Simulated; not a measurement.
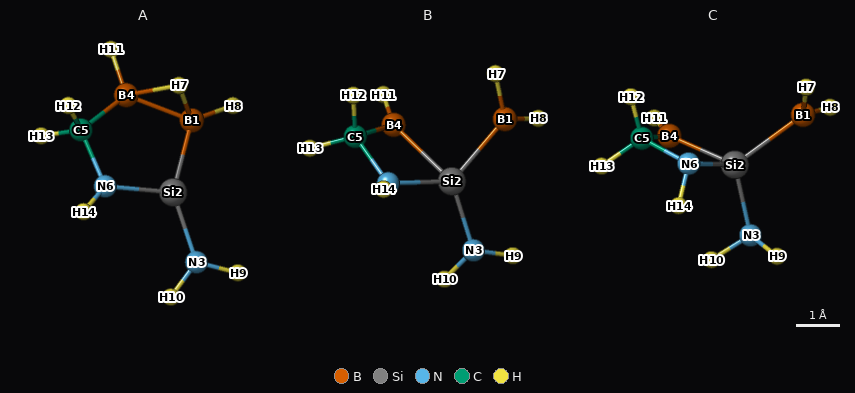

3 geometries from one relaxation of CH$_{8}$B$_{2}$N$_{2}$Si, in shuffled order. The picture is a ball-and-stick view, seen face on.

The run was meant to prepare an end point of a later path (torsion) calculation, from a guessed geometry; whether the relaxed structure still is that end point isn't judged here.

The calculation used an electronic-structure code, RKS PBE/6-31G*. Set-up: no spin polarisation; force threshold 0.015 eV/Å; at most 40 steps.

> Put them in the order of the run, from the start to the converged end.

C, B, A. They are steps 0, 21, 37, at +294.1 kJ/mol, +168.7 kJ/mol relative to the last. The largest move after the best rigid fit is that of H11, 2.03 Å. Largest moves by element: H 2.03 Å, B 1.26 Å, N 1.06 Å, Si 0.72 Å, C 0.33 Å. Among the contacts that change: B4–H7 3.927 → 1.488 Å, B1–B4 3.318 → 1.650 Å, Si2–B4 1.860 → 2.608 Å, B1–H7 1.160 → 1.305 Å. New bonds form: B1–B4 (3.32 → 1.65 Å). Bonds break: Si2–B4 (1.86 → 2.61 Å). Bond angles that change, for instance: B1–Si2–N3 114.4° → 139.2°, Si2–N6–H14 106.1° → 130.0°, C5–B4–H11 136.6° → 117.6°. After 31 accepted moves (37 points after the start) the energy has fallen by 294.1 kJ/mol. The largest force component goes from 3.7 to 0.014 eV/Å. The line search rejected the trial steps at points 7, 10, 14, 18, 29, 35 of the run, counted from 0. The run took 55 s on 2 threads of Intel(R) Xeon(R) 6975P-C (Granite Rapids), on a shared host, peak memory 0.16 GiB.
